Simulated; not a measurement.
# Interface layers in Ag/MgO/Ti, part 3 of 7

What does a monolayer at the interface do to tunnelling in Ag/MgO/Ti? The lower electrode is Ag fcc(111), the upper one Ti hcp(0001); the barrier is MgO rock salt(111) (O and Mg faces). In the first transport cell, after relaxation, the nearest pair of electrode and barrier is Ag–O at 2.09 Å, along the normal, at the lower face and Ti–Mg at 3.23 Å, at a slant, at the upper one. Added layers are forced onto the same net, whatever their own spacing. All share a net of side 2.97 Å, which strains the lower electrode by +1.2 %, the upper one by +1.4 % and the barrier by -1.2 %, against typed lattice constants near PBE's. The first steps treat the bulk electrodes alone.

PBE DFT, plane waves, PAW files (the session's first sound run).

So far. Step 4 (Relaxing the interfaces, 14 atoms, spin none, start …): The largest force component on a free atom ends at 0.031 eV/Å. At one or more of this run's solves the program warned of density in the dipole ramp over its bound, where dipole, forces and levels can be off.

## (5) The open system: T(E), inserted clean, atomic planes in the barrier 6

This step: PBE DFT, plane waves, PAW files; ballistic transmission by layer matching between semi-infinite leads.

System of this step: Ag/MgO/Ti. The cell holds 25 atoms: 8 Ag, 3 O, 3 Mg and 11 Ti. Its edges and angles: a = 2.970 Å, b = 2.970 Å, c = 64.304 Å, α = 90.0°, β = 90.0°, γ = 120.0°. Regions: left electrode, 8 atoms (8 Ag); barrier, 6 atoms (3 O and 3 Mg); right electrode, 11 atoms (11 Ti). Vacuum lies along c.

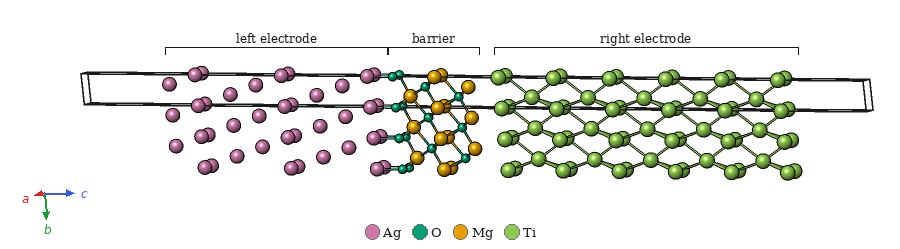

The cell of this step (silver pink, oxygen teal, magnesium orange, titanium green). Bonds to atoms that aren't drawn are left out. 1×3×1 cells are drawn. Some periodic images of atoms are drawn too.

The relaxed core is set between ideal electrode layers (this cell holds 6 atomic planes between the electrodes; where that differs from the relaxed slab, whole periods were copied in or cut out without a new relaxation), which the solver continues as semi-infinite leads. A wide energy window on a coarse mesh (18×18) shows where the Fermi level lies against the barrier's bands; the projected density of states shows how far the metals' states reach in.

input.yaml

```yaml
crystal:
  lattice:
    - [2.97, 0.0, 0.0]
    - [-1.485, 2.5720954492, 0.0]
    - [0.0, 0.0, 64.3035633397]
  atoms:
    - { symbol: Ag, position: [0.66666667, 0.33333333, 0.1088586641] }
    - { symbol: Ag, position: [0.0, 0.0, 0.1456888676] }
    - { symbol: Ag, position: [0.33333333, 0.66666667, 0.1825190712] }
    - { symbol: Ag, position: [0.66666667, 0.33333333, 0.2193492748] }
    - { symbol: Ag, position: [0.0, 0.0, 0.2561794784] }
    - { symbol: Ag, position: [0.33333333, 0.66666667, 0.293009682] }
    - { symbol: Ag, position: [0.66666667, 0.33333333, 0.3298398856] }
    - { symbol: Ag, position: [0.0, 0.0, 0.3659319506] }
    - { symbol: O, position: [0.0, 0.0, 0.3984067946] }
    - { symbol: Mg, position: [0.33333333, 0.66666667, 0.4128695498] }
    - { symbol: O, position: [0.66666667, 0.33333333, 0.4359320662] }
    - { symbol: Mg, position: [0.0, 0.0, 0.4518377846] }
    - { symbol: O, position: [0.33333333, 0.66666667, 0.47471971] }
    - { symbol: Mg, position: [0.66666667, 0.33333333, 0.4910548128] }
    - { symbol: Ti, position: [0.0, 0.0, 0.5337087706] }
    - { symbol: Ti, position: [0.33333333, 0.66666667, 0.5681141987] }
    - { symbol: Ti, position: [0.0, 0.0, 0.6040061028] }
    - { symbol: Ti, position: [0.33333333, 0.66666667, 0.639898007] }
    - { symbol: Ti, position: [0.0, 0.0, 0.6757899111] }
    - { symbol: Ti, position: [0.33333333, 0.66666667, 0.7116818153] }
    - { symbol: Ti, position: [0.0, 0.0, 0.7475737194] }
    - { symbol: Ti, position: [0.33333333, 0.66666667, 0.7834656235] }
    - { symbol: Ti, position: [0.0, 0.0, 0.8193575277] }
    - { symbol: Ti, position: [0.33333333, 0.66666667, 0.8552494318] }
    - { symbol: Ti, position: [0.0, 0.0, 0.8911413359] }
kpoints:
  mp_grid: { grid: [12, 12, 1] }
scf:
  occupations: { method: fermi_dirac, width: 0.1 }
  max_iter: 150
hamiltonian:
  xc: pbe
output:
  transmission:
    kmesh: [18, 18]
    e_range: [-4, 2]
    de: 0.1
    leads: [[3, 4], [19, 21]]
  dos: { projected: true, e_range: [-6, 5], de: 0.05 }
  write_potential: true
  write_density: true
  volumetric_format: npy
```

Command:

```bash
$ dft run input.yaml --threads 4 --pin off --max-ram 12288MiB --backend cpu --events-out ev --progress --plain --runs-dir out
```

Numbers of over 12 decimals in the logs are rounded to 6 here.

Log:

```text
[...]
Crystal: 25 atoms, lattice volume = 491.223 Å³
Basis set: ecut = 420 eV, 9383 PW (Γ)
Bands: 200, of which v1, the nominal top of the filled ones, is band 166 counted from 1 (165 counted from 0)
Symmetry: 6 space group operations
[...]
k-points: 19 of 144 (time reversal used)
[...]
SCF iter   1: F=—  HF=-95700.458389 eV  |F-HF|=—  |Δ(HF+E_count)|=         —  Δρ=2.27e-2  dr2=5.29e2  ethr=1.77e-3  ⟨swp⟩=5.6  Hψ=12735  notcnv=0  defer=3
[...]
SCF iter  14: F=-95698.914545 eV  HF=-95698.914545 eV  |F-HF|=4.21e-9  |Δ(HF+E_count)|=   3.73e-9  Δρ=1.00e-6  dr2=6.60e-9  ethr=3.01e-11  ⟨swp⟩=5.6  Hψ=9366  notcnv=0
SCF 1 converged in 14 iterations: F = -95698.914545 eV  dr2 = 6.60e-9
[...]
transmission: 174 of 1739 steps passed
transmission: 350 of 1739 steps passed
[...]
transmission: 1739 of 1739 steps passed
WARN: The output density's exchange-correlation potential varies sharply where the density is thin. Do not read a vacuum level from v_tot or v_xc, or from such a field of the output density. On a cell that repeats whose density bears no net charge and no dipole along the vacuum's axis use v_es (v_loc + v_h of the components); under efield.dipole_correction with no amplitude use v_es + v_field, which holds any externa [...]
SCF converged after 14 iterations
Free energy (F): -95698.914545 eV
[...]
Internal energy: -95698.331887 eV  (E = F + TS)
E sigma→0 (E₀):  -95698.623216 eV
Entropy (-TS):   -0.582658 eV (-23.306 meV/atom)
Fermi energy:    10.158418 eV
[...]
--- Band table (eV; the first three rows and the last of 19) ---
  k-point 0: bands = [... 162 lower, 10.3318, 10.4987, 10.5491, 10.7380, 10.7380, 10.7434, 10.7434, 10.7497, ... 30 higher]
  k-point 1: bands = [... 162 lower, 10.2573, 10.3748, 10.4776, 10.5881, 10.6033, 10.6111, 10.6316, 10.6422, ... 30 higher]
  k-point 2: bands = [... 162 lower, 9.9613, 10.0343, 10.1637, 10.1810, 10.2085, 10.2767, 10.3561, 10.4483, ... 30 higher]
  k-point 18: bands = [... 162 lower, 9.9628, 10.0117, 10.0310, 10.1280, 10.1541, 10.2333, 10.2658, 10.2935, ... 30 higher]
--- Transmission ---
  basis      : 61 plane waves across, 47 finite elements along
  points     : 37, standing for a mesh of 18 x 18
  energies   : 61 from -4.000000 to 2.000000 eV about the Fermi level, 0.100000 eV apart; the leads are filled to 0.000000 eV, and channels, transmission and decay are at 0.000000 eV
  crystal 0  : Ag1, at the sites [3, 4], period 2.3683 Å, over 16.58 Å; its Hamiltonian steps by up to 36.8 meV: too much for a lead, lay more layers or, if its atoms are ordered, name the step of that order
    offset         : up to 0.0000 Å between an atom of the period and one for which it stands
    channels       : 8.240741e-1 a spin
    conductance    : none, the energies end too early or step too widely for 300 K: set another output.transmission.e_range or a lower de, or, where they end at an eighth of basis.ecutwfc, a higher one
    slowest decay  : 0.0437 /Å at (0.0000, 0.0000)
  crystal 1  : Ti2, at the sites [19, 21], period 4.6160 Å, over 23.08 Å; its Hamiltonian steps by up to 15.9 meV
[...]
channels       : 5.679012e-1 a spin
[...]
slowest decay  : 0.0295 /Å at (0.3333, 0.1667)
  junction   : crystal 0 to crystal 1, 14.59 to 43.00 Å
    transmission   : 1.939603e-4 a spin
[...]
```

Wall time 3.3 min (4 threads of Arm Neoverse V1, shared host); peak memory 3.4 GiB; 13 min of CPU time.

In the SCF lines HF is the Harris–Foulkes energy and dr2 the Hartree energy of the density residual, in eV; the loop may stop once dr2 is under the threshold and the program's other checks hold. Hψ counts applications of the Hamiltonian.

This step gave:

- free energy: -95698.9145 eV
- Fermi energy: 10.16 eV
- level to which the leads are filled: 0 eV from the Fermi level
- transmission at the Fermi level (a spin, zone mean): 1.94e-4
- channels of the lower lead: 0.8241
- channels of the upper lead: 0.5679
- potential step in the lower lead: 36.8 meV
- potential step in the upper lead: 15.9 meV

One spin. Table of transmission, zone mean by energy, zero at the Fermi level:

| energy (eV) | transmission, zone mean |
| --- | --- |
| -4.0000 | 0.0367 |
| -3.8000 | 0.0753 |
| -3.5000 | 0.0815 |
| -3.3000 | 0.109 |
| -3.0000 | 0.145 |
| -2.9000 | 0.204 |
| -2.8000 | 0.145 |
| -2.5000 | 0.0912 |
| -2.3000 | 0.0548 |
| -2.0000 | 0.0379 |
| -1.8000 | 0.0154 |
| -1.5000 | 5.3e-4 |
| -1.3000 | 0.00661 |
| -1.0000 | 0.00195 |
| -0.8000 | 0.00541 |
| -0.5000 | 0.00124 |
| -0.3000 | 1.5e-4 |
| 0.0000 | 1.9e-4 |
| 0.2000 | 1.3e-4 |
| 0.5000 | 3.8e-4 |
| 0.7000 | 7.1e-4 |
| 1.0000 | 2.6e-4 |
| 1.2000 | 2.1e-4 |
| 1.5000 | 3.7e-4 |
| 1.7000 | 1.4e-4 |
| 2.0000 | 5.1e-5 |

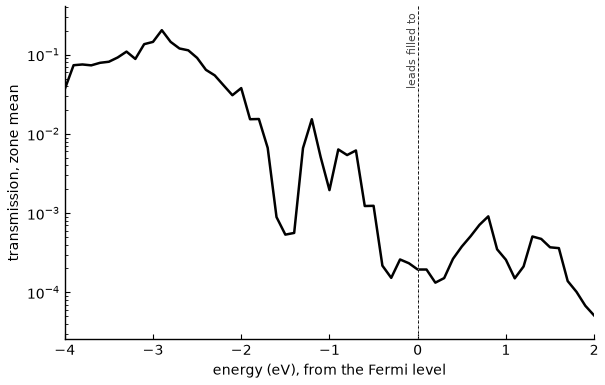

Transmission, zone mean, plotted against energy.

One spin. Table of open channels, zone mean by energy, zero at the Fermi level:

| energy (eV) | lower lead | upper lead |
| --- | --- | --- |
| -4.000 | 2.14 | 0.336 |
| -3.500 | 2.07 | 0.392 |
| -3.000 | 2 | 0.522 |
| -2.500 | 0.392 | 0.741 |
| -2.000 | 0.522 | 0.722 |
| -1.500 | 0.614 | 0.608 |
| -1.000 | 0.670 | 1.18 |
| -0.500 | 0.781 | 1.17 |
| 0.000 | 0.824 | 0.568 |
| 0.500 | 0.880 | 1.31 |
| 1.000 | 0.880 | 1.38 |
| 1.500 | 0.843 | 1.11 |
| 2.000 | 0.852 | 1.19 |

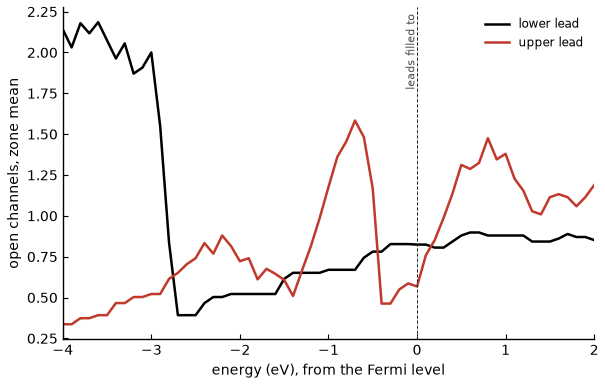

Open channels, zone mean, plotted against energy.

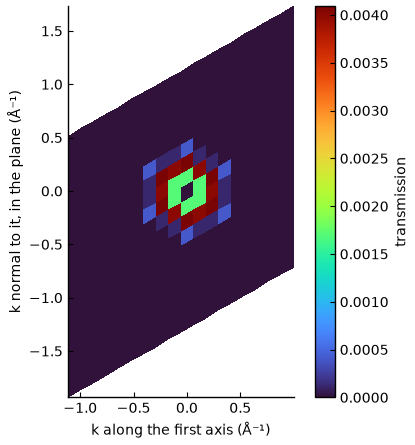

Transmission over k1 and k2. At 0.0000 eV from the Fermi level.

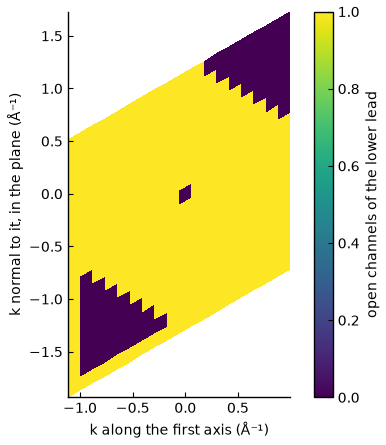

Open channels of the lower lead over k1 and k2. At 0.0000 eV from the Fermi level.

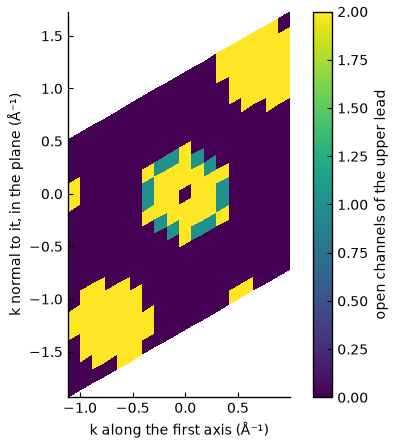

Open channels of the upper lead over k1 and k2. At 0.0000 eV from the Fermi level.

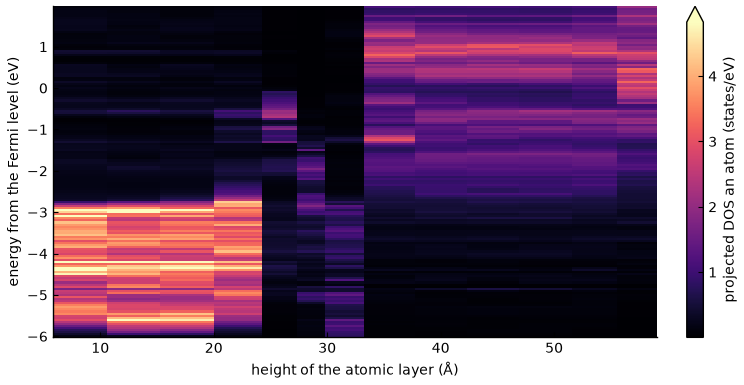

Projected DOS an atom over height of the atomic layer and energy from the Fermi level. Layers: Ag Ag Ag Ag Ag Ag Ag Ag O Mg O Mg O Mg Ti Ti Ti Ti Ti Ti Ti Ti Ti Ti Ti; projections on atoms miss part of the total, and the computed bands can run out at the top of the range; a column is the mean of 2 neighbouring layers, the last of those left over.

At the Fermi level the transmission is 1.9e-4, as a zone mean for one spin on this coarse mesh. At the Fermi level the layers of this cell's barrier hold from 1.0e-3 to 0.19 states an eV and atom. In the worse lead the potential repeats within 37 meV, which the program flags as too much for a lead, so G carries that doubt.

## (6) Conductance, inserted clean, atomic planes in the barrier 6

The conductance needs T(E) within ten thermal energies of the Fermi level, on steps under 1.5 kT, and a finer mesh (36×36), since the current can rest on few wavevectors.

Edit input.yaml of step 5 so:

```diff
@@ -40,9 +40,5 @@
   transmission:
-    kmesh: [18, 18]
-    e_range: [-4, 2]
-    de: 0.1
+    kmesh: [36, 36]
+    e_range: [-0.26, 0.27]
+    de: 0.0375
     leads: [[3, 4], [19, 21]]
-  dos: { projected: true, e_range: [-6, 5], de: 0.05 }
-  write_potential: true
-  write_density: true
-  volumetric_format: npy
```

Log:

```text
[...]
Crystal: 25 atoms, lattice volume = 491.223 Å³
Basis set: ecut = 420 eV, 9383 PW (Γ)
Bands: 200, of which v1, the nominal top of the filled ones, is band 166 counted from 1 (165 counted from 0)
Symmetry: 6 space group operations
[...]
k-points: 19 of 144 (time reversal used)
[...]
SCF iter   1: F=—  HF=-95700.458389 eV  |F-HF|=—  |Δ(HF+E_count)|=         —  Δρ=2.27e-2  dr2=5.29e2  ethr=1.77e-3  ⟨swp⟩=5.6  Hψ=12735  notcnv=0  defer=3
[...]
SCF iter  14: F=-95698.914545 eV  HF=-95698.914545 eV  |F-HF|=4.21e-9  |Δ(HF+E_count)|=   3.73e-9  Δρ=1.00e-6  dr2=6.60e-9  ethr=3.01e-11  ⟨swp⟩=5.6  Hψ=9366  notcnv=0
SCF 1 converged in 14 iterations: F = -95698.914545 eV  dr2 = 6.60e-9
[...]
transmission: 561 of 5588 steps passed
transmission: 1125 of 5588 steps passed
[...]
transmission: 5588 of 5588 steps passed
SCF converged after 14 iterations
Free energy (F): -95698.914545 eV
[...]
Internal energy: -95698.331887 eV  (E = F + TS)
E sigma→0 (E₀):  -95698.623216 eV
Entropy (-TS):   -0.582658 eV (-23.306 meV/atom)
Fermi energy:    10.158418 eV
[...]
--- Band table (eV; the first three rows and the last of 19) ---
  k-point 0: bands = [... 162 lower, 10.3318, 10.4987, 10.5491, 10.7380, 10.7380, 10.7434, 10.7434, 10.7497, ... 30 higher]
  k-point 1: bands = [... 162 lower, 10.2573, 10.3748, 10.4776, 10.5881, 10.6033, 10.6111, 10.6316, 10.6422, ... 30 higher]
  k-point 2: bands = [... 162 lower, 9.9613, 10.0343, 10.1637, 10.1810, 10.2085, 10.2767, 10.3561, 10.4483, ... 30 higher]
  k-point 18: bands = [... 162 lower, 9.9628, 10.0117, 10.0310, 10.1280, 10.1541, 10.2333, 10.2658, 10.2935, ... 30 higher]
--- Transmission ---
  basis      : 61 plane waves across, 44 finite elements along
  points     : 127, standing for a mesh of 36 x 36
  filling    : by the input's occupations and mesh, since the crystals that have channels conduct as metals do. If one of these is a semiconductor, that mesh has misplaced its level
[...]
filled         : 32.0 meV under the level at which it is neutral
    channels       : 8.449074e-1 a spin
    conductance    : 8.5358e14 S/m² at 300 K; may be off by some 0.0 % by where its bands' edges are placed, 1.8 % from the k-mesh, 0.8 % from the distance to neutral
    slowest decay  : 0.0180 /Å at (0.0278, 0.0000)
[...]
filled         : 38.5 meV under the level at which it is neutral
    channels       : 6.327160e-1 a spin
[...]
slowest decay  : 0.0243 /Å at (0.2222, 0.2222)
  junction   : crystal 0 to crystal 1, 14.59 to 43.00 Å
    transmission   : 2.441518e-4 a spin
    conductance    : 2.4181e11 S/m² at 300 K (2.1731e11 on every other point, 2.4420e11 on every other energy)
    error estimate : 1.0 % from the energy spacing and 5.7 % from band edges of the leads and from resonances (wavevectors taken as independent; lower de), 11.4 % from the k-mesh, 27.1 % from the steps of its leads' Hamiltonians or their offsets (lay more layers), 2.8 % from the distance to neutral
    resistance     : 4.1341e0 Ω µm² beyond half of each lead's own
```

Elapsed: 4.3 min, on 4 threads; peak memory 2.9 GiB.

This step gave:

```
transmission at the Fermi level (a spin, zone mean) : 2.44e-4
channels of the lower lead                          : 0.8449
channels of the upper lead                          : 0.6327
ballistic conductance of the lower lead             : 8.54e14 S/m²
ballistic conductance of the upper lead             : 6.51e14 S/m²
junction conductance                                : 2.42e11 S/m²
error estimates by source, in the log's order       : 1, 5.7, 11.4, 27.1, 2.8 %
resistance-area product beyond the leads            : 4.134 Ω um²
```

One spin. Table of transmission, zone mean by energy, zero at the Fermi level:

| energy (eV) | transmission, zone mean |
| --- | --- |
| -0.260 | 1.9e-4 |
| -0.223 | 7.3e-4 |
| -0.185 | 5.3e-4 |
| -0.147 | 2.9e-4 |
| -0.110 | 2.1e-4 |
| -0.072 | 2.3e-4 |
| -0.035 | 2.4e-4 |
| 0.003 | 2.4e-4 |
| 0.040 | 2.4e-4 |
| 0.077 | 2.2e-4 |
| 0.115 | 2.0e-4 |
| 0.152 | 1.8e-4 |
| 0.190 | 1.5e-4 |
| 0.228 | 1.2e-4 |
| 0.265 | 1.4e-4 |

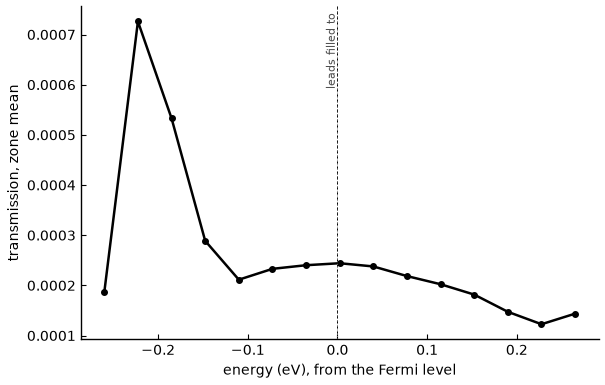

Transmission, zone mean, plotted against energy.

One spin. Open channels, zone mean against energy, zero at the Fermi level:

| energy (eV) | lower lead | upper lead |
| --- | --- | --- |
| -0.260 | 0.790 | 0.481 |
| -0.223 | 0.790 | 0.551 |
| -0.185 | 0.790 | 0.573 |
| -0.147 | 0.799 | 0.582 |
| -0.110 | 0.823 | 0.573 |
| -0.072 | 0.823 | 0.610 |
| -0.035 | 0.831 | 0.628 |
| 0.003 | 0.845 | 0.633 |
| 0.040 | 0.854 | 0.656 |
| 0.077 | 0.854 | 0.690 |
| 0.115 | 0.850 | 0.769 |
| 0.152 | 0.850 | 0.833 |
| 0.190 | 0.845 | 0.912 |
| 0.228 | 0.845 | 0.870 |
| 0.265 | 0.845 | 0.912 |

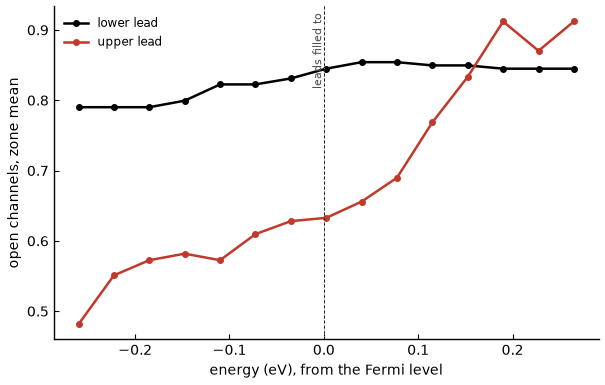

Open channels, zone mean, plotted against energy.

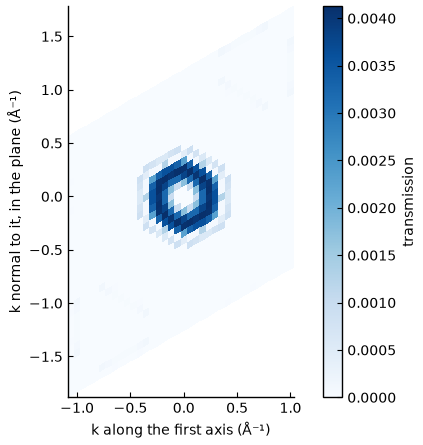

Transmission over k1 and k2. At 0.0025 eV from the Fermi level.

G = 2.4e11 S/m² (1/G = 4.14 Ω µm²). The largest error estimate is 27 %, from the leads' potential steps. In the worse lead the potential repeats within 37 meV, which the program flags as too much for a lead, so G carries that doubt. By hand, Landauer's formula with T at one energy: G = (e²/h) ΣT / A = 3.874e-5 S × 4.9e-4 / 7.639 Å² = 2.5e11 S/m², with T summed over both spins. The printed value averages T over the Fermi window and is 0.98 times this.

[end of part 3 of 7]

[Logs are printed without paths, hosts, clocks, repeated set-up lines and the standing remarks that a program may print on its own settings, such as how far it seeks lower states.]

[Hosts, paths, dates, database ids (printed as entryN), source tags and the programs' standing remarks are cut or masked in the printed files.]
